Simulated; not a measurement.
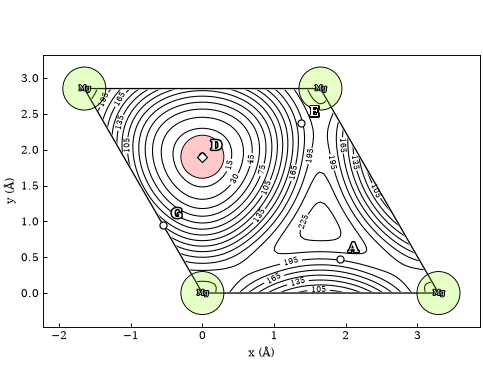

Cl on a two-dimensional sheet of MgO of the honeycomb type (8 atoms of substrate and one adsorbate in a 2 × 2 cell). Cl is moved over the surface cell at a fixed height above a rigid substrate; the origin of the map has the adsorbate above Mg1; the height is held at 2.80 Å. Places are given modulo a cell vector. The map is drawn in real space over the plane of the surface. Grid: 6 × 6 points; 10 points were computed and 26 follow by symmetry. Places are given in fractions of the 1 × 1 surface cell. All energies are given in meV relative to the lowest grid point. At a fixed height the lowest place need not be the adsorption site. These are results of DFT PBE+D3(BJ), scalar-relativistic, plane waves, PAW, not measurements. Settings: cutoff 420 eV, k-mesh 6×6×1, gaussian smearing 0.05 eV, spin-polarised.

The picture shows contour lines labelled in meV, labelled circles for the atoms of the top layer, the outline of one cell of the plane, lettered points. Between grid points the surface is interpolated.

> What kind of point is each of D, G: minimum, saddle, maximum or slope?

D: minimum; G: on a slope. (In these two coordinates alone; a stationary point may lie a little off the grid point.)

> Rank the lettered points by energy, lowest first.

D (0 meV), G (118 meV), E (176 meV), A (198 meV).

PAW datasets: the set soft_1.

Run time: a run of the calculation behind this (9 atoms in its input) took 17 min of wall time on one thread of Intel Xeon Platinum 8488C (Sapphire Rapids). The command was `dft run input.yaml --threads 1 --pin off --max-ram 3072MiB --backend cpu --events-out ev --progress --plain --runs-dir out`. The host was shared with other jobs. The program was a development build.
